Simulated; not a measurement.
# Na on Mo(110): change of the work function, part 2 of 4

Aim: the work function of Mo(110) at several coverages of Na (hollow site), and the dipole that each adsorbate carries.

Plane-wave DFT, PBE, built-in PAW.

So far, work function, upper face (eV): step 2 (the clean slab) 4.60.

### Step 3. Adsorbate added, k-mesh 4×4×1, coverage 0.111 ML

System of this step: Na/Mo(110). The cell holds 37 atoms: 36 Mo and 1 Na. Its edges and angles: a = 8.184 Å, b = 8.184 Å, c = 27.551 Å, α = 90.0°, β = 90.0°, γ = 70.5°. Vacuum lies along c.

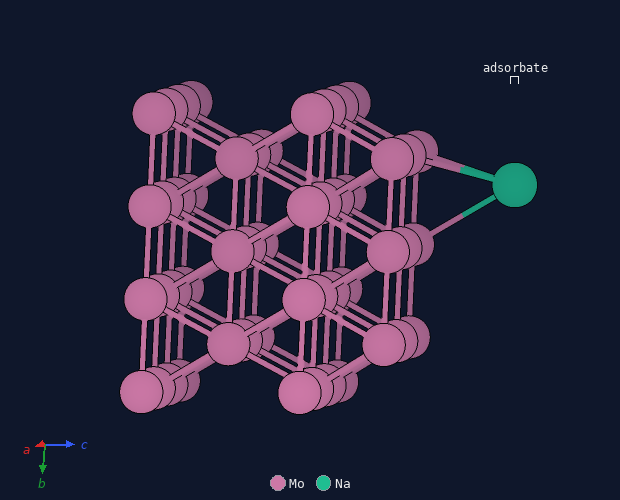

The cell of this step (molybdenum pink, sodium teal). Some periodic images of atoms are drawn too.

The clean slab as it ended is repeated in the plane and the adsorbate is set on one face; the cell's size fixes the coverage, and the k-mesh shrinks with it to keep the sampling density about even. Adsorbate and upper layers relax, since the dipole depends on the height.

Input file input.yaml:

```yaml
crystal:
  lattice:
    - [6.6821590821, -4.725, 0.0]
    - [6.6821590821, 4.725, 0.0]
    - [0.0, 0.0, 27.5505344966]
  atoms:
    - { symbol: Mo, position: [0.0, 0.0, 0.3266724281] }
    - { symbol: Mo, position: [0.1666666667, 0.1666666667, 0.4075197293] }
    - { symbol: Mo, position: [0.0, 0.0, 0.4891740345] }
    - { symbol: Mo, position: [0.1666666667, 0.1666666667, 0.5670727679] }
    - { symbol: Mo, position: [0.0, 0.3333333333, 0.3266724281] }
    - { symbol: Mo, position: [0.1666666667, 0.5, 0.4075197293] }
    - { symbol: Mo, position: [0.0, 0.3333333333, 0.4891740345] }
    - { symbol: Mo, position: [0.1666666667, 0.5, 0.5670727679] }
    - { symbol: Mo, position: [0.0, 0.6666666667, 0.3266724281] }
    - { symbol: Mo, position: [0.1666666667, 0.8333333333, 0.4075197293] }
    - { symbol: Mo, position: [0.0, 0.6666666667, 0.4891740345] }
    - { symbol: Mo, position: [0.1666666667, 0.8333333333, 0.5670727679] }
    - { symbol: Mo, position: [0.3333333333, 0.0, 0.3266724281] }
    - { symbol: Mo, position: [0.5, 0.1666666667, 0.4075197293] }
    - { symbol: Mo, position: [0.3333333333, 0.0, 0.4891740345] }
    - { symbol: Mo, position: [0.5, 0.1666666667, 0.5670727679] }
    - { symbol: Mo, position: [0.3333333333, 0.3333333333, 0.3266724281] }
    - { symbol: Mo, position: [0.5, 0.5, 0.4075197293] }
    - { symbol: Mo, position: [0.3333333333, 0.3333333333, 0.4891740345] }
    - { symbol: Mo, position: [0.5, 0.5, 0.5670727679] }
    - { symbol: Mo, position: [0.3333333333, 0.6666666667, 0.3266724281] }
    - { symbol: Mo, position: [0.5, 0.8333333333, 0.4075197293] }
    - { symbol: Mo, position: [0.3333333333, 0.6666666667, 0.4891740345] }
    - { symbol: Mo, position: [0.5, 0.8333333333, 0.5670727679] }
    - { symbol: Mo, position: [0.6666666667, 0.0, 0.3266724281] }
    - { symbol: Mo, position: [0.8333333333, 0.1666666667, 0.4075197293] }
    - { symbol: Mo, position: [0.6666666667, 0.0, 0.4891740345] }
    - { symbol: Mo, position: [0.8333333333, 0.1666666667, 0.5670727679] }
    - { symbol: Mo, position: [0.6666666667, 0.3333333333, 0.3266724281] }
    - { symbol: Mo, position: [0.8333333333, 0.5, 0.4075197293] }
    - { symbol: Mo, position: [0.6666666667, 0.3333333333, 0.4891740345] }
    - { symbol: Mo, position: [0.8333333333, 0.5, 0.5670727679] }
    - { symbol: Mo, position: [0.6666666667, 0.6666666667, 0.3266724281] }
    - { symbol: Mo, position: [0.8333333333, 0.8333333333, 0.4075197293] }
    - { symbol: Mo, position: [0.6666666667, 0.6666666667, 0.4891740345] }
    - { symbol: Mo, position: [0.8333333333, 0.8333333333, 0.5670727679] }
    - { symbol: Na, position: [0.28, 0.28, 0.6733275719] }
kpoints:
  mp_grid: { grid: [4, 4, 1] }
hamiltonian:
  xc: pbe
scf:
  occupations: { method: fermi_dirac, width: 0.1 }
  convergence: { dr2_threshold: 1.0e-08 }
efield:
  axis: 3
  dipole_correction: true
  ramp_position: 0.97
  ramp_width: 0.06
relax:
  f_tol: 0.02
  max_steps: 60
  constraints:
    - { sites: [0, 1, 4, 5, 8, 9, 12, 13, 16, 17, 20, 21, 24, 25, 28, 29, 32, 33] }
output:
  write_potential: true
  write_density: true
  volumetric_format: npy
```

Run with:

```console
$ dft run input.yaml --threads 4 --pin off --max-ram 16384MiB --backend cpu --events-out ev --progress --plain --runs-dir out
```

Numbers of over 12 decimals in the logs are rounded to 6 here.

What it wrote:

```text
[...]
Crystal: 37 atoms, lattice volume = 1739.717 Å³
Basis set: ecut = 420 eV, 33985 PW (Γ), exchange–correlation on 120×120×384 points (8 copies of the dense FFT grid, shifted against one another)
Bands: 308, of which v1, the nominal top of the filled ones, is band 257 counted from 1 (256 counted from 0)
Symmetry: 2 space group operations
[...]
k-points: 7 of 16 (time reversal used)
[...]
SCF iter   1: F=—  HF=-179882.232219 eV  |F-HF|=—  |Δ(HF+E_count)|=         —  Δρ=3.57e-3  dr2=2.29e0  ethr=1.77e-3  p=0.914 e·Å  D=9.51e-2 V/Å  ΔV_dip=-2.62 eV  dr2_dipole=1.14e0  V_vac-E_F(+/−)=2.27/4.89 eV  ⟨swp⟩=10.4  Hψ=11112  notcnv=0
[...]
SCF iter  10: F=-179882.177377 eV  HF=-179882.177377 eV  |F-HF|=5.03e-9  |Δ(HF+E_count)|=   2.92e-8  Δρ=2.40e-7  dr2=1.80e-9  ethr=1.95e-12  p=0.697 e·Å  D=7.25e-2 V/Å  ΔV_dip=-2.00 eV  dr2_dipole=9.97e-11  V_vac-E_F(+/−)=2.68/4.67 eV  ⟨swp⟩=10.6  Hψ=15319  notcnv=0
SCF 1 converged in 10 iterations: F = -179882.177377 eV  dr2 = 1.80e-9
[...]
relax step   1: F+E_penalty+E_count = -179882.17737718 eV  Δ(F+E_penalty+E_count) = +0.000e0 eV  max|allowed force component| = 3.539e-1 eV/Å  Δτ_max = 0.0000 Å  (10 SCF iters, accepted)
[...]
SCF iter   9: F=-179882.194626 eV  HF=-179882.194626 eV  |F-HF|=6.64e-9  |Δ(HF+E_count)|=   3.89e-8  Δρ=3.26e-7  dr2=3.27e-9  ethr=1.95e-12  p=0.663 e·Å  D=6.90e-2 V/Å  ΔV_dip=-1.90 eV  dr2_dipole=6.53e-11  V_vac-E_F(+/−)=2.77/4.67 eV  ⟨swp⟩=11.0  Hψ=15218  notcnv=0
SCF 2 converged in 9 iterations: F = -179882.194626 eV  dr2 = 3.27e-9
relax step   2: F+E_penalty+E_count = -179882.19462602 eV  Δ(F+E_penalty+E_count) = -1.725e-2 eV  max|allowed force component| = 2.504e-1 eV/Å  Δτ_max = 0.0758 Å  (9 SCF iters, accepted)
SCF iter   1: F=—  HF=-179882.224403 eV  |F-HF|=—  |Δ(HF+E_count)|=         —  Δρ=1.21e-3  dr2=5.48e-2  ethr=1.14e-4  p=0.663 e·Å  D=6.90e-2 V/Å  ΔV_dip=-1.90 eV  dr2_dipole=8.02e-3  V_vac-E_F(+/−)=2.78/4.68 eV  ⟨swp⟩=3.9  Hψ=3891  notcnv=0
[...]
SCF iter   9: F=-179882.225692 eV  HF=-179882.225692 eV  |F-HF|=4.31e-9  |Δ(HF+E_count)|=   1.62e-8  Δρ=2.29e-7  dr2=2.04e-9  ethr=1.95e-12  p=0.633 e·Å  D=6.58e-2 V/Å  ΔV_dip=-1.81 eV  dr2_dipole=5.63e-12  V_vac-E_F(+/−)=2.86/4.67 eV  ⟨swp⟩=10.3  Hψ=14191  notcnv=0
SCF 3 converged in 9 iterations: F = -179882.225692 eV  dr2 = 2.04e-9
relax step   3: F+E_penalty+E_count = -179882.22569197 eV  Δ(F+E_penalty+E_count) = -3.107e-2 eV  max|allowed force component| = 4.902e-2 eV/Å  Δτ_max = 0.0895 Å  (9 SCF iters, accepted)
[...]
relax step   4: F+E_penalty+E_count = -179882.22786249 eV  Δ(F+E_penalty+E_count) = -2.171e-3 eV  max|allowed force component| = 8.965e-2 eV/Å  Δτ_max = 0.0626 Å  (8 SCF iters, accepted)
[...]
relax step   5: F+E_penalty+E_count = -179882.23667618 eV  Δ(F+E_penalty+E_count) = -8.814e-3 eV  max|allowed force component| = 3.475e-2 eV/Å  Δτ_max = 0.2000 Å  (9 SCF iters, accepted)
[...]
relax step   6: F+E_penalty+E_count = -179882.23928080 eV  Δ(F+E_penalty+E_count) = -2.605e-3 eV  max|allowed force component| = 8.923e-2 eV/Å  Δτ_max = 0.1966 Å  (9 SCF iters, accepted)
[...]
relax step   7: F+E_penalty+E_count = -179882.24326635 eV  Δ(F+E_penalty+E_count) = -3.986e-3 eV  max|allowed force component| = 2.985e-2 eV/Å  Δτ_max = 0.1686 Å  (9 SCF iters, accepted)
SCF iter   1: F=—  HF=-179882.240543 eV  |F-HF|=—  |Δ(HF+E_count)|=         —  Δρ=2.33e-4  dr2=1.53e-3  ethr=1.90e-6  p=0.617 e·Å  D=6.41e-2 V/Å  ΔV_dip=-1.77 eV  dr2_dipole=2.55e-5  V_vac-E_F(+/−)=2.91/4.67 eV  ⟨swp⟩=3.6  Hψ=3973  notcnv=0
[...]
SCF iter   7: F=-179882.243580 eV  HF=-179882.243580 eV  |F-HF|=5.68e-9  |Δ(HF+E_count)|=   2.87e-8  Δρ=3.14e-7  dr2=3.45e-9  ethr=1.95e-12  p=0.617 e·Å  D=6.42e-2 V/Å  ΔV_dip=-1.77 eV  dr2_dipole=3.70e-11  V_vac-E_F(+/−)=2.91/4.67 eV  ⟨swp⟩=11.3  Hψ=15302  notcnv=0
SCF 8 converged in 7 iterations: F = -179882.243580 eV  dr2 = 3.45e-9
relax step   8: F+E_penalty+E_count = -179882.24358008 eV  Δ(F+E_penalty+E_count) = -3.137e-4 eV  max|allowed force component| = 1.089e-2 eV/Å  Δτ_max = 0.0363 Å  (7 SCF iters, accepted)
NSCF: frozen V_eff on 7 k-points
[...]
SCF converged after 7 iterations
Free energy (F): -179882.243580 eV
[...]
Internal energy: -179881.201957 eV  (E = F + TS)
E sigma→0 (E₀):  -179881.722768 eV
Entropy (-TS):   -1.041623 eV (-28.152 meV/atom)
Fermi energy:    4.431738 eV
Dipole field:    D = 0.064177 V/Å  (p = 0.617017 e·Å, saw-weighted, corrected)
Work function:   Φ+ = 2.9067 eV   Φ− = 4.6748 eV
[...]
--- Forces (eV/Å), atoms counted from 1 ---
  atom   1  Mo    -0.00201222     0.00000000     0.50049598
  atom   2  Mo    -0.01027593     0.00000000    -0.51257863
  atom   3  Mo     0.00215217     0.00000000    -0.00327261
  atom   4  Mo     0.00523077     0.00000000     0.00300152
  atom   5  Mo    -0.00165556    -0.00506179     0.50225077
  atom   6  Mo    -0.00232736     0.00240095    -0.48752448
  atom   7  Mo    -0.00105037    -0.00689307     0.00015338
  atom   8  Mo    -0.00443600     0.00174270    -0.00447140
  atom   9  Mo    -0.00014453    -0.01221340     0.49812144
  atom  10  Mo     0.00534283    -0.00431092    -0.50429594
  atom  11  Mo     0.00530934    -0.01088866     0.00025249
  atom  12  Mo     0.00060484     0.00324980    -0.00015775
  atom  13  Mo    -0.00165556     0.00506179     0.50225077
  atom  14  Mo    -0.00232736    -0.00240095    -0.48752448
  atom  15  Mo    -0.00105037     0.00689307     0.00015338
  atom  16  Mo    -0.00443600    -0.00174270    -0.00447140
  atom  17  Mo     0.00000379     0.00000000     0.48703529
  atom  18  Mo     0.00508069     0.00000000    -0.51460278
  atom  19  Mo     0.00543094     0.00000000    -0.00613128
  atom  20  Mo     0.00254845     0.00000000     0.00566782
  atom  21  Mo     0.00186056    -0.00472368     0.50214947
  atom  22  Mo    -0.00848827     0.00451628    -0.50469482
  atom  23  Mo     0.00053648     0.00167581     0.00178134
  atom  24  Mo    -0.00202192     0.00256744     0.00297742
  atom  25  Mo    -0.00014453     0.01221340     0.49812144
  atom  26  Mo     0.00534283     0.00431092    -0.50429594
  atom  27  Mo     0.00530934     0.01088866     0.00025249
  atom  28  Mo     0.00060484    -0.00324980    -0.00015775
  atom  29  Mo     0.00186056     0.00472368     0.50214947
  atom  30  Mo    -0.00848827    -0.00451628    -0.50469482
  atom  31  Mo     0.00053648    -0.00167581     0.00178134
  atom  32  Mo    -0.00202192    -0.00256744     0.00297742
  atom  33  Mo     0.00222673     0.00000000     0.50036853
  atom  34  Mo    -0.00194846     0.00000000    -0.47391375
  atom  35  Mo     0.00193839     0.00000000    -0.00188749
  atom  36  Mo     0.00152804     0.00000000    -0.00068131
  atom  37  Na     0.00099332     0.00000000     0.00339526
  max |Σ_I F_I| component: 4.32e-5 eV/Å
--- Band table (eV; the first three rows and the last of 7) ---
  k-point 0: bands = [... 253 lower, 4.2229, 4.3394, 4.5494, 4.5709, 4.7646, 4.7834, 4.8120, 5.0203, ... 47 higher]
  k-point 1: bands = [... 253 lower, 4.3600, 4.4260, 4.6524, 4.6604, 4.7277, 4.7450, 4.7607, 4.8397, ... 47 higher]
  k-point 2: bands = [... 253 lower, 4.2960, 4.4060, 4.4145, 4.4798, 4.5215, 4.5291, 4.5571, 4.7347, ... 47 higher]
  k-point 6: bands = [... 253 lower, 3.9753, 3.9822, 4.0021, 4.0080, 4.1064, 4.1728, 4.2531, 4.2567, ... 47 higher]
--- Relaxed structure (8 steps of the walk, 8 accepted, 0 SCFs on fresh bases) ---
  F+E_penalty+E_count = -179882.24358008 eV   max|allowed force component| = 1.089e-2 eV/Å
  atoms:
    - { symbol: Mo, position: [0.0, 0.0, 0.326672] }
    - { symbol: Mo, position: [0.1666666667, 0.1666666667, 0.407520] }
    - { symbol: Mo, position: [0.000135034, 0.000135034, 0.489125] }
    - { symbol: Mo, position: [0.166280, 0.166280, 0.567773] }
    - { symbol: Mo, position: [2.7755575615628914e-17, 0.333333, 0.326672] }
    - { symbol: Mo, position: [0.166667, 0.5, 0.407520] }
    - { symbol: Mo, position: [-0.000759242, 0.333217, 0.489060] }
    - { symbol: Mo, position: [0.166487, 0.500187, 0.566626] }
    - { symbol: Mo, position: [0.0, 0.6666666667, 0.326672] }
    - { symbol: Mo, position: [0.166667, 0.8333333333, 0.407520] }
    - { symbol: Mo, position: [-0.000813694, 0.667378, 0.488729] }
    - { symbol: Mo, position: [0.167287, 0.832848, 0.567767] }
    - { symbol: Mo, position: [0.333333, 2.7755575615628914e-17, 0.326672] }
    - { symbol: Mo, position: [0.5, 0.166667, 0.407520] }
    - { symbol: Mo, position: [0.333217, -0.000759242, 0.489060] }
    - { symbol: Mo, position: [0.500187, 0.166487, 0.566626] }
    - { symbol: Mo, position: [0.333333, 0.333333, 0.326672] }
    - { symbol: Mo, position: [0.5, 0.5, 0.407520] }
    - { symbol: Mo, position: [0.333269, 0.333269, 0.488865] }
    - { symbol: Mo, position: [0.500174, 0.500174, 0.567796] }
    - { symbol: Mo, position: [0.3333333333, 0.666667, 0.326672] }
    - { symbol: Mo, position: [0.500000, 0.833333, 0.407520] }
    - { symbol: Mo, position: [0.333433, 0.667264, 0.489053] }
    - { symbol: Mo, position: [0.499352, 0.833678, 0.567742] }
    - { symbol: Mo, position: [0.6666666667, 0.0, 0.326672] }
    - { symbol: Mo, position: [0.8333333333, 0.166667, 0.407520] }
    - { symbol: Mo, position: [0.667378, -0.000813694, 0.488729] }
    - { symbol: Mo, position: [0.832848, 0.167287, 0.567767] }
    - { symbol: Mo, position: [0.666667, 0.3333333333, 0.326672] }
    - { symbol: Mo, position: [0.833333, 0.500000, 0.407520] }
    - { symbol: Mo, position: [0.667264, 0.333433, 0.489053] }
    - { symbol: Mo, position: [0.833678, 0.499352, 0.567742] }
    - { symbol: Mo, position: [0.6666666667, 0.6666666667, 0.326672] }
    - { symbol: Mo, position: [0.8333333333, 0.8333333333, 0.407520] }
    - { symbol: Mo, position: [0.666435, 0.666435, 0.489118] }
    - { symbol: Mo, position: [0.833288, 0.833288, 0.566894] }
    - { symbol: Na, position: [0.332145, 0.332145, 0.665977] }
```

It took 24 min on 4 threads of Arm Neoverse V1, shared host; peak memory 9.7 GiB; 1.6 h of CPU time.

The steps of the relaxation:

```
step  energy less that of the first step (eV)  largest force component (eV/Å)
   1                                   0.0000                          0.3539
   2                                  -0.0172                          0.2504
   3                                  -0.0483                          0.0490
   4                                  -0.0505                          0.0896
   5                                  -0.0593                          0.0348
   6                                  -0.0619                          0.0892
   7                                  -0.0659                          0.0298
   8                                  -0.0662                          0.0109
```

Forces are held to the 2 operations that the run works with; a distortion that breaks them can't arise in this run.

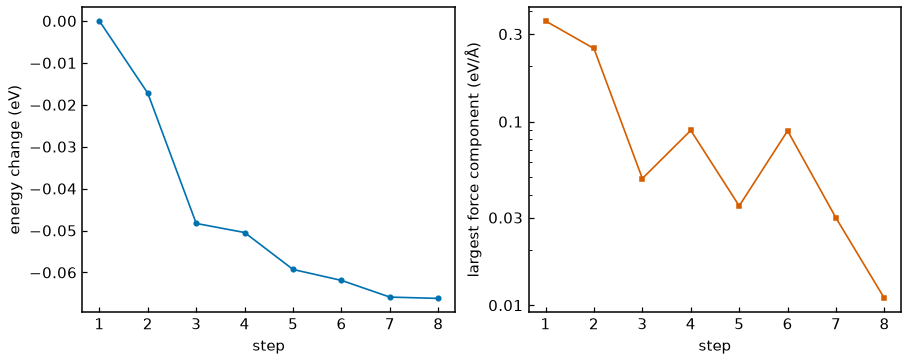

Energy and largest force along the relaxation.

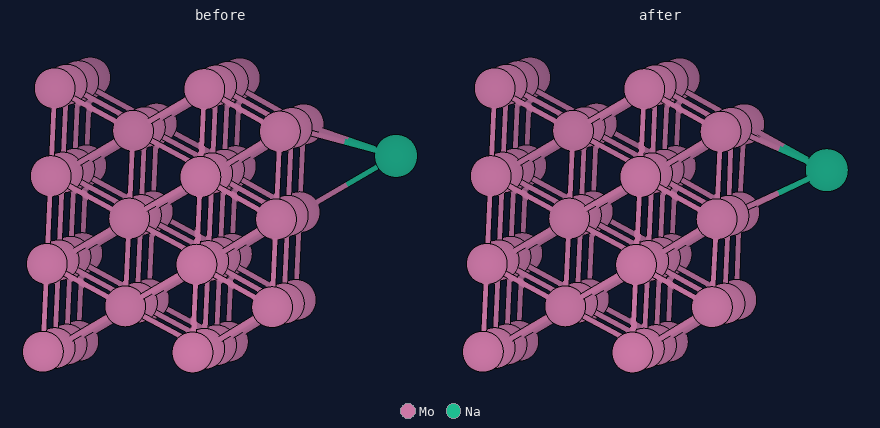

Before and after, at one scale.

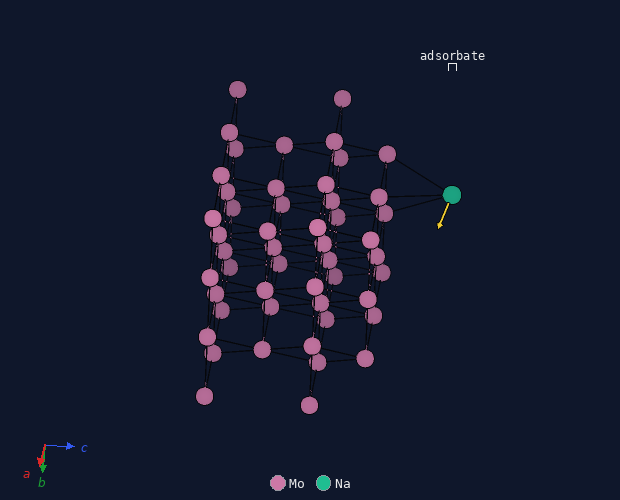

Displacements in the relaxation, exaggerated; the longest in the cell stands for 0.73 Å. Some periodic images of atoms are drawn too.

The atoms that moved most (Å):

```
atom      dx      dy      dz  length
Na37   0.697   0.000  -0.202   0.726
Mo20   0.002   0.000   0.020   0.020
 Mo4  -0.005   0.000   0.019   0.020
Mo28   0.001   0.005   0.019   0.020
Mo12   0.001  -0.005   0.019   0.020
Mo24  -0.002   0.005   0.018   0.019
Mo32  -0.002  -0.005   0.018   0.019
Mo11  -0.001   0.007  -0.012   0.014
```

Final coordinates:

```xyz
37
Lattice="6.6822 -4.7250 0.0000 6.6822 4.7250 0.0000 0.0000 0.0000 27.5505" Properties=species:S:1:pos:R:3
Mo    0.0000    0.0000    9.0000
Mo    2.2274    0.0000   11.2274
Mo    0.0018    0.0000   13.4757
Mo    2.2222    0.0000   15.6425
Mo    2.2274    1.5750    9.0000
Mo    4.4548    1.5750   11.2274
Mo    2.2215    1.5780   13.4739
Mo    4.4548    1.5767   15.6108
Mo    4.4548    3.1500    9.0000
Mo    6.6822    3.1500   11.2274
Mo    4.4541    3.1572   13.4647
Mo    6.6831    3.1448   15.6423
Mo    2.2274   -1.5750    9.0000
Mo    4.4548   -1.5750   11.2274
Mo    2.2215   -1.5780   13.4739
Mo    4.4548   -1.5767   15.6108
Mo    4.4548    0.0000    9.0000
Mo    6.6822    0.0000   11.2274
Mo    4.4539    0.0000   13.4685
Mo    6.6845    0.0000   15.6431
Mo    6.6822    1.5750    9.0000
Mo    8.9095    1.5750   11.2274
Mo    6.6868    1.5774   13.4737
Mo    8.9075    1.5797   15.6416
Mo    4.4548   -3.1500    9.0000
Mo    6.6822   -3.1500   11.2274
Mo    4.4541   -3.1572   13.4647
Mo    6.6831   -3.1448   15.6423
Mo    6.6822   -1.5750    9.0000
Mo    8.9095   -1.5750   11.2274
Mo    6.6868   -1.5774   13.4737
Mo    8.9075   -1.5797   15.6416
Mo    8.9095    0.0000    9.0000
Mo   11.1369    0.0000   11.2274
Mo    8.9064    0.0000   13.4755
Mo   11.1363    0.0000   15.6182
Na    4.4389    0.0000   18.3480
```

Numbers from this step:

```
energy at zero smearing        : -179881.7228 eV
work function, upper face      : 2.907 eV
work function, lower face      : 4.675 eV
dipole along the normal        : 0.6170 e·Å
step between the vacuum levels : -1.768 eV
```

Running mean over 2.227 Å of the planar mean; the ramp of the sawtooth is left out. Electron's electrostatic potential energy less the Fermi level against z:

```
z (Å)  electron's electrostatic potential energy less the Fermi level (eV)
    4                                                                 4.67
    5                                                                 4.66
    6                                                                 4.53
    7                                                                 3.18
    8                                                                -5.99
    9                                                                -12.4
   10                                                                -12.7
   11                                                                -12.9
   12                                                                -12.8
   13                                                                -12.9
   14                                                                -13.3
   15                                                                -13.2
   16                                                                -11.5
   17                                                                -1.99
   18                                                                 2.55
   19                                                                 2.55
   20                                                                 2.84
   21                                                                 2.90
   22                                                                 2.91
   23                                                                 2.91
   24                                                                 2.91
```

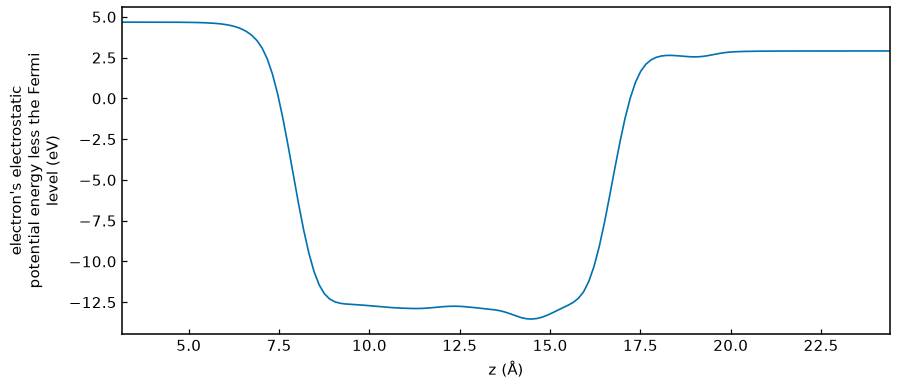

Electron's electrostatic potential energy less the Fermi level against z.

The relaxation took 8 steps and lowered the energy by 0.066 eV; the largest force on the free atoms ends at 0.011 eV/Å.

The covered face has 2.91 eV, -1.69 eV against the clean one; the bare back face has moved by -0.02 eV, a measure of how thin the slab is.

[end of part 2 of 4]

[Logs are printed without paths, hosts, clocks, repeated set-up lines and the standing remarks that a program may print on its own settings, such as how far it seeks lower states.]

[Hosts, paths, dates, database ids (printed as entryN), source tags and the programs' standing remarks are cut or masked in the printed files.]

[Maps of the electrostatic potential energy from the program leave out the sawtooth potential of an applied field or a dipole correction, so their vacuum need not be flat; planar profiles and work functions include it.]
